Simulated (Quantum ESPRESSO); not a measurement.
# Geometry relaxation, with input and output: GaP (part 1 of 2)

The run: geometry relaxation of GaP (2 atoms in the cell). Method and program: Kohn-Sham DFT of a periodic cell, LDA, PseudoDojo 0.4.1 SR LDA standard, no spin polarisation (Quantum ESPRESSO 7.5).

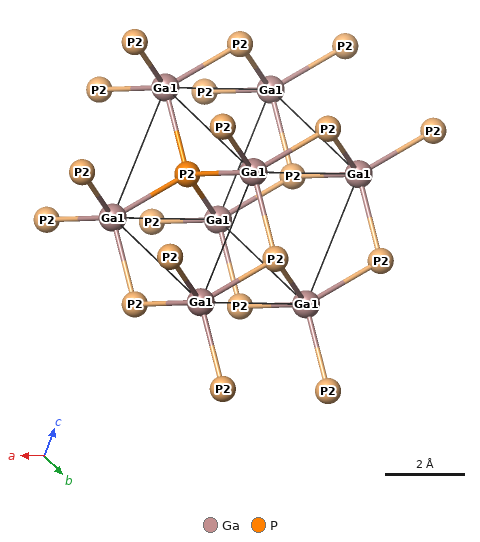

Fig. 1: The input geometry (ball-and-stick view of the reduced cell, seen at an oblique angle; neighbours outside the cell are drawn fainter; atoms are numbered from 1 in the order of the input).

### Input file
```
&CONTROL
  calculation = 'relax'
  prefix = 'pwscf'
  outdir = './tmp'
  pseudo_dir = './pseudo'
  tprnfor = .true.
  tstress = .true.
  disk_io = 'low'
  nstep = 40
  forc_conv_thr = 0.0001
  etot_conv_thr = 1d-05
/
&SYSTEM
  ibrav = 0
  nat = 2
  ntyp = 2
  ecutwfc = 100
  nbnd = 15
  occupations = 'smearing'
  smearing = 'gaussian'
  degauss = 0.00073499
/
&ELECTRONS
  conv_thr = 4d-10
  electron_maxstep = 120
  mixing_beta = 0.5
/
&IONS
  ion_dynamics = 'bfgs'
/
ATOMIC_SPECIES
Ga    69.7230 Ga.upf
P     30.9738 P.upf
CELL_PARAMETERS angstrom
   0.0000000000    2.6937500000    2.7206875000
   2.6937500000    0.0000000000    2.7206875000
   2.6937500000    2.6937500000    0.0000000000
ATOMIC_POSITIONS crystal
Ga     0.0000000000    0.0000000000    0.0000000000
P      0.2500000000    0.2500000000    0.2500000000
K_POINTS automatic
8 8 8 0 0 0
```

Command:
```bash
OMP_NUM_THREADS=1 pw.x -in pw.in > pw.out
```

### Log
```
This program is part of the open-source Quantum ESPRESSO suite
     for quantum simulation of materials; please cite
         "P. Giannozzi et al., J. Phys.:Condens. Matter 21 395502 (2009);
         "P. Giannozzi et al., J. Phys.:Condens. Matter 29 465901 (2017);
         "P. Giannozzi et al., J. Chem. Phys. 152 154105 (2020);
          URL
     in publications or presentations arising from this work. More details at

     Message from routine setup:
     using ibrav=0 with symmetry is DISCOURAGED, use correct ibrav instead

     G-vector sticks info
     --------------------
     sticks:   dense  smooth     PW     G-vecs:    dense   smooth      PW
     Sum        1425    1425    421                35909    35909    5657

     Using Slab Decomposition

     bravais-lattice index     =            0
     lattice parameter (alat)  =       7.2351  a.u.
     unit-cell volume          =     266.4525 (a.u.)^3
     number of atoms/cell      =            2
     number of atomic types    =            2
     number of electrons       =        18.00
     number of Kohn-Sham states=           15
     kinetic-energy cutoff     =     100.0000  Ry
     charge density cutoff     =     400.0000  Ry
     scf convergence threshold =      4.0E-10
     mixing beta               =       0.5000
     number of iterations used =            8  plain     mixing
     energy convergence thresh.=      1.0E-05
     force convergence thresh. =      1.0E-04
     Exchange-correlation= SLA  PW   NOGX NOGC
                           (   1   4   0   0   0   0   0)
     nstep                     =           40

     celldm(1)=   7.235068  celldm(2)=   0.000000  celldm(3)=   0.000000
     celldm(4)=   0.000000  celldm(5)=   0.000000  celldm(6)=   0.000000

     crystal axes: (cart. coord. in units of alat)
               a(1) = (   0.000000   0.703580   0.710616 )
               a(2) = (   0.703580   0.000000   0.710616 )
               a(3) = (   0.703580   0.703580   0.000000 )

     reciprocal axes: (cart. coord. in units 2 pi/alat)
               b(1) = ( -0.710651  0.710651  0.703615 )
               b(2) = (  0.710651 -0.710651  0.703615 )
               b(3) = (  0.710651  0.710651 -0.703615 )

     PseudoPot. # 1 for Ga read from file:
     Ga.upf
     Pseudo is Norm-conserving + core correction, Zval = 13.0
     Generated using ONCVPSP code by D. R. Hamann
     Using radial grid of 1858 points,  6 beta functions with:
                l(1) =   0
                l(2) =   0
                l(3) =   1
                l(4) =   1
                l(5) =   2
                l(6) =   2

     PseudoPot. # 2 for P  read from file:
     P.upf
     Pseudo is Norm-conserving + core correction, Zval =  5.0
     Generated using ONCVPSP code by D. R. Hamann
     Using radial grid of 1298 points,  6 beta functions with:
                l(1) =   0
                l(2) =   0
                l(3) =   1
                l(4) =   1
                l(5) =   2
                l(6) =   2

     atomic species   valence    mass     pseudopotential
     Ga               13.00    69.72300     Ga( 1.00)
     P                 5.00    30.97380     P ( 1.00)

      8 Sym. Ops. (no inversion) found

   Cartesian axes

     site n.     atom                  positions (alat units)
         1        Ga     tau(   1) = (   0.0000000   0.0000000   0.0000000  )
         2        P      tau(   2) = (   0.3517901   0.3517901   0.3553080  )

     number of k points=    59  Gaussian smearing, width (Ry)=  0.0007
                       cart. coord. in units 2pi/alat
        k(    1) = (   0.0000000   0.0000000   0.0000000), wk =   0.0039062
        k(    2) = (   0.0888314   0.0888314  -0.0879519), wk =   0.0312500
        k(    3) = (   0.1776628   0.1776628  -0.1759037), wk =   0.0312500
        k(    4) = (   0.2664942   0.2664942  -0.2638556), wk =   0.0312500
        k(    5) = (  -0.3553256  -0.3553256   0.3518075), wk =   0.0156250
        k(    6) = (   0.1776628   0.0000000   0.0000000), wk =   0.0156250
        k(    7) = (   0.2664942   0.0888314  -0.0879519), wk =   0.0625000
        k(    8) = (   0.3553256   0.1776628  -0.1759037), wk =   0.0625000
        k(    9) = (  -0.2664942  -0.4441569   0.4397594), wk =   0.0625000
        k(   10) = (  -0.1776628  -0.3553256   0.3518075), wk =   0.0625000
        k(   11) = (  -0.0888314  -0.2664942   0.2638556), wk =   0.0625000
        k(   12) = (   0.0000000  -0.1776628   0.1759037), wk =   0.0312500
        k(   13) = (   0.3553256   0.0000000   0.0000000), wk =   0.0156250
        k(   14) = (   0.4441569   0.0888314  -0.0879519), wk =   0.0625000
        k(   15) = (  -0.1776628  -0.5329883   0.5277112), wk =   0.0625000
        k(   16) = (  -0.0888314  -0.4441569   0.4397594), wk =   0.0625000
        k(   17) = (   0.0000000  -0.3553256   0.3518075), wk =   0.0312500
        k(   18) = (   0.5329883  -0.0000000  -0.0000000), wk =   0.0156250
        k(   19) = (  -0.0888314  -0.6218197   0.6156631), wk =   0.0625000
        k(   20) = (   0.0000000  -0.5329883   0.5277112), wk =   0.0312500
        k(   21) = (  -0.7106511   0.0000000   0.0000000), wk =   0.0078125
        k(   22) = (   0.0000000   0.0000000   0.1759037), wk =   0.0078125
        k(   23) = (   0.1776628   0.1776628   0.0000000), wk =   0.0156250
        k(   24) = (   0.2664942   0.2664942  -0.0879519), wk =   0.0312500
        k(   25) = (  -0.3553256  -0.3553256   0.5277112), wk =   0.0312500
        k(   26) = (  -0.2664942  -0.2664942   0.4397594), wk =   0.0312500
        k(   27) = (  -0.1776628  -0.1776628   0.3518075), wk =   0.0312500
        k(   28) = (  -0.0888314  -0.0888314   0.2638556), wk =   0.0312500
        k(   29) = (   0.3553256   0.1776628  -0.0000000), wk =   0.0312500
        k(   30) = (  -0.2664942  -0.4441569   0.6156631), wk =   0.0625000
        k(   31) = (  -0.1776628  -0.3553256   0.5277112), wk =   0.0625000
        k(   32) = (  -0.0888314  -0.2664942   0.4397594), wk =   0.0625000
        k(   33) = (   0.0000000  -0.1776628   0.3518075), wk =   0.0312500
        k(   34) = (   0.3553256  -0.0000000   0.1759037), wk =   0.0312500
        k(   35) = (  -0.1776628  -0.5329883   0.7036150), wk =   0.0312500
        k(   36) = (  -0.0888314  -0.4441569   0.6156631), wk =   0.0625000
        k(   37) = (   0.0000000  -0.3553256   0.5277112), wk =   0.0312500
        k(   38) = (  -0.2664942   0.6218197  -0.4397594), wk =   0.0625000
        k(   39) = (  -0.1776628   0.7106511  -0.5277112), wk =   0.0312500
        k(   40) = (  -0.7106511   0.1776628   0.0000000), wk =   0.0156250
        k(   41) = (  -0.1776628   0.5329883  -0.3518075), wk =   0.0312500
        k(   42) = (  -0.0888314   0.6218197  -0.4397594), wk =   0.0625000
        k(   43) = (  -0.7106511   0.0000000   0.1759037), wk =   0.0156250
        k(   44) = (  -0.0000000   0.5329883  -0.3518075), wk =   0.0312500
        k(   45) = (   0.0000000   0.0000000   0.3518075), wk =   0.0078125
        k(   46) = (  -0.3553256  -0.3553256   0.7036150), wk =   0.0156250
        k(   47) = (  -0.2664942  -0.2664942   0.6156631), wk =   0.0312500
        k(   48) = (  -0.1776628  -0.1776628   0.5277112), wk =   0.0312500
        k(   49) = (  -0.0888314  -0.0888314   0.4397594), wk =   0.0312500
        k(   50) = (  -0.1776628  -0.3553256   0.7036150), wk =   0.0312500
        k(   51) = (  -0.0888314  -0.2664942   0.6156631), wk =   0.0625000
        k(   52) = (   0.0000000  -0.1776628   0.5277112), wk =   0.0312500
        k(   53) = (  -0.7106511   0.3553256   0.0000000), wk =   0.0156250
        k(   54) = (  -0.7106511   0.0000000   0.3518075), wk =   0.0078125
        k(   55) = (  -0.0000000  -0.0000000   0.5277112), wk =   0.0078125
        k(   56) = (  -0.1776628  -0.1776628   0.7036150), wk =   0.0156250
        k(   57) = (  -0.0888314  -0.0888314   0.6156631), wk =   0.0312500
        k(   58) = (  -0.7106511   0.5329883   0.0000000), wk =   0.0156250
        k(   59) = (   0.0000000   0.0000000  -0.7036150), wk =   0.0039062

     Dense  grid:    35909 G-vectors     FFT dimensions: (  48,  48,  45)

     Initial potential from superposition of free atoms

     starting charge      17.9978, renormalised to      18.0000
     Starting wfcs are   13 randomized atomic wfcs +    2 random wfcs

     Self-consistent Calculation

     iteration #  1     ecut=   100.00 Ry     beta= 0.50
     Davidson diagonalization with overlap
     ethr =  1.00E-02,  avg # of iterations =  4.6

     Threshold (ethr) on eigenvalues was too large:
     Diagonalizing with lowered threshold

     Davidson diagonalization with overlap
     ethr =  3.92E-04,  avg # of iterations =  2.3

     total energy              =    -166.68834421 Ry
     estimated scf accuracy    <       0.07059646 Ry

     iteration #  2     ecut=   100.00 Ry     beta= 0.50
     Davidson diagonalization with overlap
     ethr =  3.92E-04,  avg # of iterations =  2.2

     total energy              =    -166.69844991 Ry
     estimated scf accuracy    <       0.00630889 Ry

     iteration #  3     ecut=   100.00 Ry     beta= 0.50
     Davidson diagonalization with overlap
     ethr =  3.50E-05,  avg # of iterations =  4.9

     total energy              =    -166.69854267 Ry
     estimated scf accuracy    <       0.00104215 Ry

     iteration #  4     ecut=   100.00 Ry     beta= 0.50
     Davidson diagonalization with overlap
     ethr =  5.79E-06,  avg # of iterations =  2.9

     total energy              =    -166.69858521 Ry
     estimated scf accuracy    <       0.00001365 Ry

     iteration #  5     ecut=   100.00 Ry     beta= 0.50
     Davidson diagonalization with overlap
     ethr =  7.59E-08,  avg # of iterations =  2.8

     total energy              =    -166.69858863 Ry
     estimated scf accuracy    <       0.00000098 Ry

     iteration #  6     ecut=   100.00 Ry     beta= 0.50
     Davidson diagonalization with overlap
     ethr =  5.46E-09,  avg # of iterations =  2.1

     total energy              =    -166.69858883 Ry
     estimated scf accuracy    <       0.00000002 Ry

     iteration #  7     ecut=   100.00 Ry     beta= 0.50
     Davidson diagonalization with overlap
     ethr =  1.10E-10,  avg # of iterations =  3.7

     total energy              =    -166.69858885 Ry
     estimated scf accuracy    <          3.3E-09 Ry

     iteration #  8     ecut=   100.00 Ry     beta= 0.50
     Davidson diagonalization with overlap
     ethr =  1.82E-11,  avg # of iterations =  3.0

     total energy              =    -166.69858884 Ry
     estimated scf accuracy    <       0.00000002 Ry

     iteration #  9     ecut=   100.00 Ry     beta= 0.50
     Davidson diagonalization with overlap
     ethr =  1.82E-11,  avg # of iterations =  2.2

     End of self-consistent calculation

          k = 0.0000 0.0000 0.0000 (  4517 PWs)   bands (ev):

    -7.0436  -7.0421  -7.0421  -6.9368  -6.9359  -5.0182   7.6513   7.7098
     7.7098   9.4995  11.4742  11.4742  11.4961  16.2953  17.3731

          k = 0.0888 0.0888-0.0880 (  4513 PWs)   bands (ev):

    -7.0569  -7.0380  -7.0371  -6.9368  -6.9361  -4.8092   6.0096   7.4240
     7.4714  10.1044  11.8400  11.8457  12.0947  16.7373  16.8803

          k = 0.1777 0.1777-0.1759 (  4518 PWs)   bands (ev):

    -7.0883  -7.0273  -7.0263  -6.9351  -6.9351  -4.2152   3.6996   6.9635
     7.0284   9.7661  12.3467  12.3753  13.9997  16.5903  16.6424

          k = 0.2665 0.2665-0.2639 (  4507 PWs)   bands (ev):

    -7.1165  -7.0192  -7.0181  -6.9315  -6.9306  -3.3780   1.7432   6.6098
     6.6892   9.3987  12.3648  12.4318  15.6033  17.4043  17.8137

          k =-0.3553-0.3553 0.3518 (  4490 PWs)   bands (ev):

    -7.1276  -7.0168  -7.0156  -6.9291  -6.9278  -2.8539   0.8351   6.4829
     6.5678   9.2671  12.2844  12.3600  15.8016  18.5025  19.3175

          k = 0.1777 0.0000 0.0000 (  4514 PWs)   bands (ev):

    -7.0658  -7.0336  -7.0324  -6.9408  -6.9331  -4.7382   6.1233   6.9727
     7.0149  10.6053  11.1124  12.4259  12.5030  15.7713  17.6061

          k = 0.2665 0.0888-0.0880 (  4516 PWs)   bands (ev):

    -7.0907  -7.0239  -7.0216  -6.9444  -6.9298  -4.2702   4.3299   6.4775
     6.5424  10.5333  11.5366  13.1943  13.3289  15.7056  17.6630

          k = 0.3553 0.1777-0.1759 (  4514 PWs)   bands (ev):

    -7.1153  -7.0166  -7.0123  -6.9427  -6.9266  -3.4952   2.3541   5.9473
     6.1855  10.3303  12.0491  13.2977  13.9911  17.3176  18.4124

          k =-0.2665-0.4442 0.4398 (  4493 PWs)   bands (ev):

    -7.1286  -7.0135  -7.0092  -6.9363  -6.9268  -2.7719   1.0424   5.5054
     6.1775  10.1832  12.0892  13.0009  15.6040  17.7044  19.3704

          k =-0.1777-0.3553 0.3518 (  4499 PWs)   bands (ev):

    -7.1244  -7.0141  -7.0117  -6.9329  -6.9315  -2.9661   1.3615   5.3442
     6.4572  10.2640  12.2684  12.7730  15.6710  17.3711  18.0391

          k =-0.0888-0.2665 0.2639 (  4508 PWs)   bands (ev):

    -7.1042  -7.0204  -7.0181  -6.9389  -6.9315  -3.7851   2.9838   5.5447
     6.9362  10.5460  12.5036  12.5524  14.0453  15.8744  18.1593

          k = 0.0000-0.1777 0.1759 (  4506 PWs)   bands (ev):
```

Cost: the LDA relaxation behind this (2 atoms in its input) needed 53 s of wall time on one thread of Intel Xeon Platinum 8375C (Ice Lake). The host was shared with other jobs.
